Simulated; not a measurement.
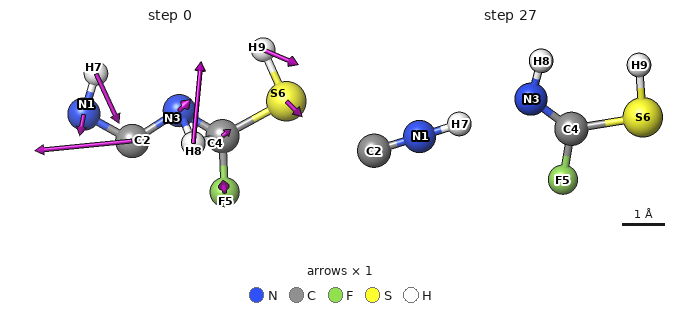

The structure of C$_{2}$H$_{3}$FN$_{2}$S before (left) and after (right) a relaxation, at one scale. The purple arrows give the displacements, at their true length.

Style: ball-and-stick. Shown face on.

The run was meant to prepare an end point of a later path (hydrogen shift) calculation, from a guessed geometry; whether the relaxed structure still is that end point isn't judged here.

These are results of RKS BHLYP-D4/cc-pVDZ, not measurements. (no spin polarisation; force threshold 0.02 eV/Å; at most 50 steps)

> Summarise the run.

The largest move after the best rigid fit is that of C2, 2.40 Å. By element the largest moves are C 2.40 Å, H 2.05 Å, S 0.56 Å, N 0.56 Å, F 0.45 Å. Among the contacts that change: C2–N3 1.364 → 4.036 Å, C2–C4 2.203 → 4.838 Å, C4–H8 1.090 → 1.894 Å, N3–H8 1.228 → 1.011 Å. Bonds break: C2–N3 (1.36 → 4.04 Å), C4–H8 (1.09 → 1.89 Å). Bond angles that change, for instance: C2–N1–H7 102.6° → 179.9°, C4–N3–H8 52.8° → 113.6°, N3–C4–S6 120.6° → 132.7°. Among other motions, groups turn about N3–C4 by about 120°. Over 26 accepted moves (27 points after the start) the energy falls by 177.2 kcal/mol. The largest force component goes from 8.6 to 0.013 eV/Å. The line search rejected the trial step at point 23 of the run, counted from 0. Cost: 77 s on 2 threads of Arm Neoverse V2 (shared host), peak memory 0.23 GiB.
